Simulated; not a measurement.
**A two-dimensional sheet of TaO₂ of the 1H type: a line through an energy map**

One line of a two-coordinate grid on a two-dimensional sheet of TaO₂ of the 1H type (3 atoms in the cell): thickness: height of O2 above O3, all heights scaled alike is varied, at lattice constant a of the sheet (both vectors scaled alike) = 2.906 Å.

Method: DFT PBE+D3(BJ), scalar-relativistic, plane waves, PAW.

18 further runs of the same task are left out: 18 set aside as unsound or not needed.

## Step 1: Starting point

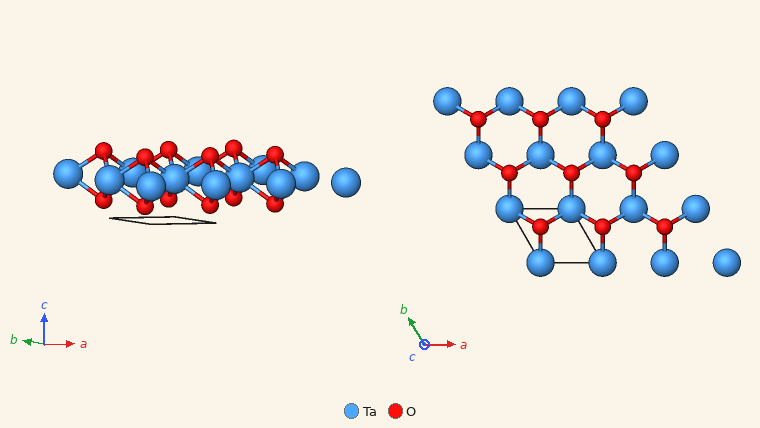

The starting structure, seen from the side (left, normal up) and from above (right) (tantalum blue, oxygen red; 3×3 surface cells (two deep in side views), with atoms on the cell's edges repeated; the outline under the slab is one cell, and the vacuum is left out).

Structure file:

```cif
data_structure
_symmetry_space_group_name_H-M 'P 1'
_symmetry_Int_Tables_number 1
_cell_length_a 2.9060
_cell_length_b 2.9060
_cell_length_c 32.0000
_cell_angle_alpha 90.000
_cell_angle_beta 90.000
_cell_angle_gamma 120.000
_cell_volume 234.03
loop_
_atom_site_label
_atom_site_type_symbol
_atom_site_fract_x
_atom_site_fract_y
_atom_site_fract_z
_atom_site_occupancy
Ta1 Ta 0.00000 0.00000 0.50000 1
O1 O 0.33333 0.66667 0.53408 1
O2 O 0.33333 0.66667 0.46592 1
```

This is the geometry of the first run shown, built on a cell relaxed beforehand with the same method.

## Step 2: The scan

Atoms count from 1 in the order of the input.

The lattice constant and the thickness of a sheet are varied, nothing relaxed.

First coordinate, lattice constant a of the sheet (both vectors scaled alike): 7 values from 2.788 to 3.144 Å. Second coordinate, thickness: height of O2 above O3, all heights scaled alike: 7 values from 2.181 to 2.550 Å.

Nothing else is relaxed. Points are written as (first, second).

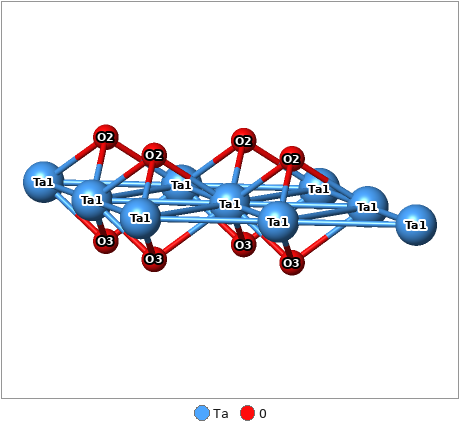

The geometry at (2.906 Å, 2.181 Å).

## Step 3: Point (2.906 Å, 2.181 Å)

The sheet is isolated along c: the input cuts the Coulomb interaction between periodic copies.

Contents of input.yaml:

```yaml
crystal:
  lattice:
    - [2.906, 0.0, 0.0]
    - [-1.453, 2.5166698234, 0.0]
    - [0.0, 0.0, 32.0]
  atoms:
    - { symbol: Ta, position: [0.0, 0.0, 0.5] }
    - { symbol: O, position: [0.3333333333, 0.6666666667, 0.534078125] }
    - { symbol: O, position: [0.3333333333, 0.6666666667, 0.465921875] }
  periodic: [true, true, false]
basis:
  ecutwfc: 420
kpoints:
  mp_grid: { grid: [18, 18, 1] }
hamiltonian:
  xc: pbe
  pseudopotentials: { kind: paw, paw: { folder: soft_1 } }
  dispersion: d3bj
scf:
  occupations: { method: gaussian, width: 0.1 }
output:
  forces: true
  stress: true
  eigenvalues: true
```

Started as:

```bash
dft run input.yaml --threads 1 --pin off --max-ram 3072MiB --backend cpu --events-out ev --progress --plain --runs-dir out
```

The log of the run (excerpt; [...] marks lines left out):

```text
Warning: RAYON_NUM_THREADS=1 ignored (pool sized by the plan → 1); use --threads N
[...]
Pseudopotentials: kind: paw
Pseudopotential: Ta, paw, valence charge 13, recommended cutoff 420 eV (normal), <dir>
Pseudopotential: O, paw, valence charge 6, recommended cutoff 420 eV (normal), <dir>
Functional definition: PBE
[...]
Crystal: 3 atoms, lattice volume = 234.030 Å³
Basis set: ecut = 420 eV, 4547 PW (Γ), exchange–correlation on 40×40×432 points (8 copies of the dense FFT grid, shifted against one another)
Bands: 17, of which v1, the nominal top of the filled ones, is band 13 counted from 1 (12 counted from 0)
Symmetry: 12 space group operations
Space group: P-6m2 (ITA 187), of the structure as read, at distance tolerance 6.2e-5 Å
k-points: 37 of 324 (time reversal used)
[...]
SCF iter   1: F=—  HF=-11073.209020 eV  |F-HF|=—  |Δ(HF+E_count)|=         —  Δρ=7.11e-2  dr2=1.17e1  ethr=3.10e-3  ⟨swp⟩=12.3  Hψ=5477  notcnv=0
[...]
SCF iter   9: F=-11070.085474 eV  HF=-11070.085474 eV  |F-HF|=2.98e-7  |Δ(HF+E_count)|=   2.49e-6  Δρ=4.18e-6  dr2=2.27e-8  ethr=4.00e-10  ⟨swp⟩=17.9  Hψ=5553  notcnv=0
[...]
SCF converged after 9 iterations
Free energy (F): -11070.085474 eV
[...]
E sigma→0 (E₀):  -11070.079904 eV
Entropy (-TS):   -0.011140 eV (-3.713 meV/atom)
Fermi energy:    -6.302934 eV
[...]
--- Forces (eV/Å), atoms counted from 1 ---
  atom   1  Ta     0.00000000    -0.00000000     0.00000000
  atom   2  O      0.00000000    -0.00000000     3.64625586
  atom   3  O      0.00000000    -0.00000000    -3.64625586
[...]
--- 2D stress c σ (N/m, compression-positive) ---
       12.975733       0.000000       0.000000
        0.000000      12.975733       0.000000
        0.000000       0.000000       0.000000
  P = ½ c Tr σ = 12.9757 N/m
--- Band table (eV; the first three rows and the last of 37) ---
  k-point 0: bands = ["-74.6135", "-41.5077", "-40.7447", "-40.7447", "-27.1731", "-24.3116", "-13.7736", "-12.3297", "-12.3297", "-10.6353", "-10.6353", "-8.7540", "-4.2531", "-2.5071", "-1.7055", "-1.7055", "-1.4226"]
[...]
```

Wall time 13 s (1 thread of Arm Neoverse V2, shared host); peak memory 0.44 GiB.

From the log: work function 6.30 eV.

## Step 4: Changing settings: hubbard.sites [{species: Ta, l: d, u_eff: 2.0}], hubbard.double_counting fll, lower_state_search off, ecutwfc left out

Edit input.yaml of step 3 so:

```diff
@@ -10,4 +10,2 @@
   periodic: [true, true, false]
-basis:
-  ecutwfc: 420
 kpoints:
@@ -18,7 +16,9 @@
   dispersion: d3bj
+  hubbard: { sites: [{ species: Ta, l: d, u_eff: 2.0 }], double_counting: fll }
 scf:
   occupations: { method: gaussian, width: 0.1 }
+  lower_state_search: "off"
 output:
   forces: true
+  eigenvalues: true
   stress: true
-  eigenvalues: true
```

Started as:

```bash
dft run input.yaml --threads 1 --pin off --max-ram 3072MiB --backend cpu --events-out ev --progress --plain --runs-dir out
```

The log of the run (excerpt; [...] marks lines left out):

```text
Warning: RAYON_NUM_THREADS=1 ignored (pool sized by the plan → 1); use --threads N
Ta: projections on atomic orbitals take those of the free atom [Kr 4d10 4f14] 5s2 5p6 5d3 6s2, of charge +0.00 (hamiltonian.pseudopotentials.projection_atoms); the dataset's partial waves leave at most 5.8e-5 of an orbital's norm unspanned inside its sphere
O: projections on atomic orbitals take those of the free atom [He] 2s2 2p4, of charge +0.00 (hamiltonian.pseudopotentials.projection_atoms); the dataset's partial waves leave at most 1.9e-8 of an orbital's norm unspanned inside its sphere
[...]
[... 4 set-up lines as earlier in the session ...]
[...]
Crystal: 3 atoms, lattice volume = 234.030 Å³
[...]
SCF converged after 11 iterations
Free energy (F): -11067.890251 eV
[...]
E sigma→0 (E₀):  -11067.884929 eV
Entropy (-TS):   -0.010646 eV (-3.549 meV/atom)
Fermi energy:    -6.172493 eV
[...]
--- Forces (eV/Å), atoms counted from 1 ---
  atom   1  Ta     0.00000000    -0.00000000     0.00000000
  atom   2  O     -0.00000000    -0.00000000     3.66169352
  atom   3  O     -0.00000000    -0.00000000    -3.66169352
[...]
--- 2D stress c σ (N/m, compression-positive) ---
       13.867695       0.000000       0.000000
        0.000000      13.867695       0.000000
        0.000000       0.000000       0.000000
  P = ½ c Tr σ = 13.8677 N/m
--- Band table (eV; the first three rows and the last of 37) ---
  k-point 0: bands = ["-74.8155", "-41.7111", "-40.9273", "-40.9273", "-27.1605", "-24.2958", "-13.6527", "-12.2782", "-12.2782", "-10.5609", "-10.5609", "-8.7220", "-4.2114", "-2.4676", "-1.6492", "-1.6492", "-1.1967"]
[...]
  the weakly bound empty levels are not read free of the cell's end (hubbard_term)
Occupation matrices written to <dir>
```

It took 15 s on 1 thread of Arm Neoverse V2, shared host; peak memory 0.47 GiB.

```
    run     ending                                          energy change  gap (eV)  force (eV/Å)  cycles  time
 step 3  converged                                                      0      0.00          3.65       9  13 s
variant  converged  +731.7 meV/atom (U changed: no physical gain or loss)      0.00          3.66      11  15 s
```

Changing the Hubbard U and search for lower states moves the energy by +731.7 meV/atom. The U term adds an energy of its own, so the shift says nothing about which run is better. Cost: 11 SCF cycles against 9.

## Step 5: Grid point (2.906 Å, 2.243 Å)

Edit input.yaml of step 3 so:

```diff
@@ -7,4 +7,4 @@
     - { symbol: Ta, position: [0.0, 0.0, 0.5] }
-    - { symbol: O, position: [0.3333333333, 0.6666666667, 0.534078125] }
-    - { symbol: O, position: [0.3333333333, 0.6666666667, 0.465921875] }
+    - { symbol: O, position: [0.3333333333, 0.6666666667, 0.535046875] }
+    - { symbol: O, position: [0.3333333333, 0.6666666667, 0.464953125] }
   periodic: [true, true, false]
```

Started as:

```bash
dft run input.yaml --threads 1 --pin off --max-ram 3072MiB --backend cpu --events-out ev --progress --plain --runs-dir out
```

The log of the run (excerpt; [...] marks lines left out):

```text
[...]
SCF converged after 9 iterations
Free energy (F): -11070.273511 eV
[...]
E sigma→0 (E₀):  -11070.267067 eV
Entropy (-TS):   -0.012889 eV (-4.296 meV/atom)
Fermi energy:    -6.475849 eV
[...]
--- Forces (eV/Å), atoms counted from 1 ---
  atom   1  Ta     0.00000000    -0.00000000     0.00000000
  atom   2  O      0.00000000    -0.00000000     2.44170697
  atom   3  O      0.00000000    -0.00000000    -2.44170697
[...]
--- 2D stress c σ (N/m, compression-positive) ---
       10.895618       0.000000       0.000000
        0.000000      10.895618       0.000000
        0.000000       0.000000       0.000000
  P = ½ c Tr σ = 10.8956 N/m
--- Band table (eV; the first three rows and the last of 37) ---
  k-point 0: bands = ["-74.7520", "-41.6103", "-40.8608", "-40.8608", "-27.0577", "-24.4339", "-13.7635", "-12.1569", "-12.1569", "-10.5787", "-10.5787", "-8.9346", "-4.4743", "-2.6613", "-2.0909", "-2.0909", "-1.5721"]
[...]
```

It took 13 s on 1 thread of Arm Neoverse V2, shared host; peak memory 0.44 GiB.

From the log: work function 6.48 eV.

## Step 6: The run at (2.906 Å, 2.304 Å)

Edit input.yaml of step 5 so:

```diff
@@ -7,4 +7,4 @@
     - { symbol: Ta, position: [0.0, 0.0, 0.5] }
-    - { symbol: O, position: [0.3333333333, 0.6666666667, 0.535046875] }
-    - { symbol: O, position: [0.3333333333, 0.6666666667, 0.464953125] }
+    - { symbol: O, position: [0.3333333333, 0.6666666667, 0.536] }
+    - { symbol: O, position: [0.3333333333, 0.6666666667, 0.464] }
   periodic: [true, true, false]
```

Started as:

```bash
dft run input.yaml --threads 1 --pin off --max-ram 3072MiB --backend cpu --events-out ev --progress --plain --runs-dir out
```

The log of the run (excerpt; [...] marks lines left out):

```text
Warning: RAYON_NUM_THREADS=1 ignored (pool sized by the plan → 1); use --threads N
[...]
[... 4 set-up lines as earlier in the session ...]
[...]
Crystal: 3 atoms, lattice volume = 234.030 Å³
Basis set: ecut = 420 eV, 4547 PW (Γ), exchange–correlation on 40×40×432 points (8 copies of the dense FFT grid, shifted against one another)
Bands: 17, of which v1, the nominal top of the filled ones, is band 13 counted from 1 (12 counted from 0)
[... 2 set-up lines as earlier in the session ...]
k-points: 37 of 324 (time reversal used)
[...]
SCF iter   1: F=—  HF=-11073.311074 eV  |F-HF|=—  |Δ(HF+E_count)|=         —  Δρ=6.89e-2  dr2=1.15e1  ethr=3.10e-3  ⟨swp⟩=12.3  Hψ=5402  notcnv=0
[...]
SCF iter  10: F=-11070.389721 eV  HF=-11070.389721 eV  |F-HF|=1.82e-7  |Δ(HF+E_count)|=   7.22e-7  Δρ=1.88e-6  dr2=2.66e-9  ethr=4.00e-10  ⟨swp⟩=15.1  Hψ=4862  notcnv=0
[...]
SCF converged after 10 iterations
Free energy (F): -11070.389721 eV
[...]
E sigma→0 (E₀):  -11070.381964 eV
Entropy (-TS):   -0.015514 eV (-5.171 meV/atom)
Fermi energy:    -6.646637 eV
[...]
--- Forces (eV/Å), atoms counted from 1 ---
  atom   1  Ta     0.00000000    -0.00000000     0.00000000
  atom   2  O     -0.00000000    -0.00000000     1.39198585
  atom   3  O     -0.00000000    -0.00000000    -1.39198585
[...]
--- 2D stress c σ (N/m, compression-positive) ---
        9.009617       0.000000       0.000000
        0.000000       9.009617       0.000000
        0.000000       0.000000       0.000000
  P = ½ c Tr σ = 9.0096 N/m
--- Band table (eV; the first three rows and the last of 37) ---
  k-point 0: bands = ["-74.8951", "-41.7144", "-40.9852", "-40.9852", "-26.9582", "-24.5455", "-13.7634", "-11.9985", "-11.9985", "-10.5205", "-10.5205", "-9.0965", "-4.7166", "-2.8030", "-2.4603", "-2.4603", "-1.7241"]
[...]
```

Run time: 13 s. Hardware: 1 thread of Arm Neoverse V2, shared host; peak memory 0.44 GiB.

This gives work function 6.65 eV.

(Continued in part 2 of 2.)
